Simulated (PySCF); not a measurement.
# C2H8SSi: NMR shielding calculation

- system: C2H8SSi, SMILES C[SiH2]SC
- method: GIAO WP04/pcSseg-2 NMR shielding, non-relativistic, gas phase (PySCF 2.14.0)

The geometry comes from this level: PBE0-D3(BJ)/def2-SVP. Figures and captions count atoms from 1; the log counts them from 0 in places.

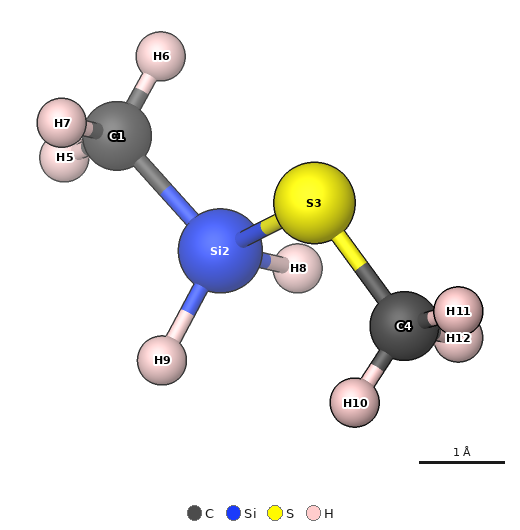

Fig. 1: The structure as given in the input (ball-and-stick view, seen at a tilt; atoms are numbered from 1 in the order of the input).

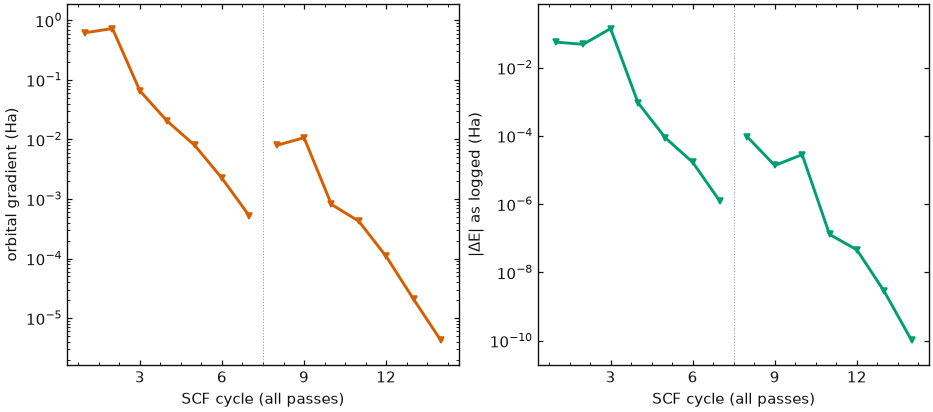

Fig. 2: Convergence of the self-consistent field: orbital gradient and size of the energy change against the SCF cycle. The dotted line marks the change from a coarse to the final integration grid. The first 7 cycles use a coarse grid, the final grid takes over at cycle 8, and the field converges after 14 cycles in all.

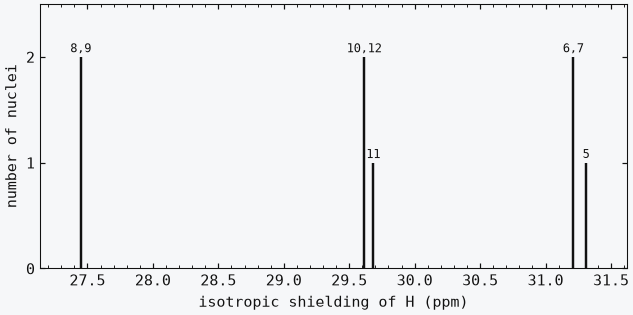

Fig. 3: Isotropic shieldings of the hydrogen nuclei in this fixed geometry, labelled by atom number; shielding grows to the right, so chemical shift grows to the left. The least shielded is H8 (27.4 ppm), the most shielded H5 (31.3 ppm).

The input and output of the run follow.

## Input file
```
{"job": {"kind": "nmr", "xc": "WP04", "basis": "pcSseg-2", "pop": false}, "charge": 0, "multiplicity": 1}
C     -2.170328     0.192049    -0.112414
Si    -0.400779    -0.407467    -0.233715
S      0.845990     1.083221     0.673125
C      2.470896     0.281467     0.486023
H     -2.860218    -0.553890    -0.536145
H     -2.301406     1.135556    -0.663133
H     -2.448395     0.361640     0.938807
H     -0.000094    -0.621152    -1.661607
H     -0.221486    -1.716975     0.472129
H      2.511792    -0.673553     1.029297
H      3.215308     0.964079     0.918342
H      2.718979     0.116339    -0.572458
```

The first line tells a small driver script what to run in PySCF; the rest is the geometry in Å.

Launched with:
```bash
OMP_NUM_THREADS=1 python <driver script> task.json out
```

## What the program printed
```
coarse grid: 10384 points
cycle   1  E = -778.1069620023  dE = -5.582e-02  |g| = 6.190e-01  |ddm| = 2.312e+00
cycle   2  E = -778.0588599237  dE =  4.810e-02  |g| = 7.272e-01  |ddm| = 1.005e+00
cycle   3  E = -778.1983947319  dE = -1.395e-01  |g| = 6.563e-02  |ddm| = 5.888e-01
cycle   4  E = -778.1993338599  dE = -9.391e-04  |g| = 2.031e-02  |ddm| = 7.267e-02
cycle   5  E = -778.1994214597  dE = -8.760e-05  |g| = 7.997e-03  |ddm| = 2.676e-02
cycle   6  E = -778.1994382481  dE = -1.679e-05  |g| = 2.238e-03  |ddm| = 7.568e-03
cycle   7  E = -778.1994394437  dE = -1.196e-06  |g| = 5.200e-04  |ddm| = 1.598e-03
final grid: 89064 points
cycle   8  E = -778.2121842768  dE = -9.254e-05  |g| = 7.950e-03  |ddm| = 3.555e-02
cycle   9  E = -778.2121707309  dE =  1.355e-05  |g| = 1.070e-02  |ddm| = 1.016e-02
cycle  10  E = -778.2121989469  dE = -2.822e-05  |g| = 8.118e-04  |ddm| = 6.668e-03
cycle  11  E = -778.2121990766  dE = -1.297e-07  |g| = 4.241e-04  |ddm| = 1.134e-03
cycle  12  E = -778.2121991221  dE = -4.554e-08  |g| = 1.089e-04  |ddm| = 3.861e-04
cycle  13  E = -778.2121991249  dE = -2.763e-09  |g| = 2.081e-05  |ddm| = 8.294e-05
cycle  14  E = -778.2121991250  dE = -1.008e-10  |g| = 4.217e-06  |ddm| = 1.828e-05
converged SCF energy = -778.2121991250

GIAO shielding tensors (ppm)
atom      isotropic    diamagn.    paramagn.     s11        s22        s33       span
  0 C      176.541     245.296     -68.755    172.894    175.352    181.378      8.484
  1 Si     343.953     882.241    -538.288    311.291    318.738    401.830     90.539
  2 S      631.582    1062.826    -431.244    528.753    534.651    831.340    302.586
  3 C      154.260     241.425     -87.165    142.511    144.968    175.302     32.792
  4 H       31.310      29.204       2.107     27.442     28.118     38.370     10.928
  5 H       31.206      30.456       0.750     27.118     29.500     37.001      9.882
  6 H       31.218      30.460       0.758     27.078     29.631     36.946      9.868
  7 H       27.441      31.399      -3.959     24.273     25.951     32.099      7.826
  8 H       27.457      31.426      -3.970     24.305     25.999     32.066      7.761
  9 H       29.613      29.867      -0.254     24.575     27.560     36.704     12.129
 10 H       29.684      27.976       1.709     24.579     27.011     37.463     12.884
 11 H       29.616      29.913      -0.297     24.573     27.553     36.723     12.149
```

## Key numbers

```tsv
quantity	value
outcome	converged
total energy	−778.212199 hartree
HOMO	−7.84 eV
LUMO	−1.62 eV
dipole moment	0.94 D
isotropic shielding, C	154.3 to 176.5 ppm
isotropic shielding, Si	344.0 ppm
isotropic shielding, S	631.6 ppm
isotropic shielding, H	27.4 to 31.3 ppm
hardware	1 CPU thread, shared host
wall time	56 s
peak memory	1 GiB
```

Hardware: one thread of Arm Neoverse N1. The machine was shared with other jobs.
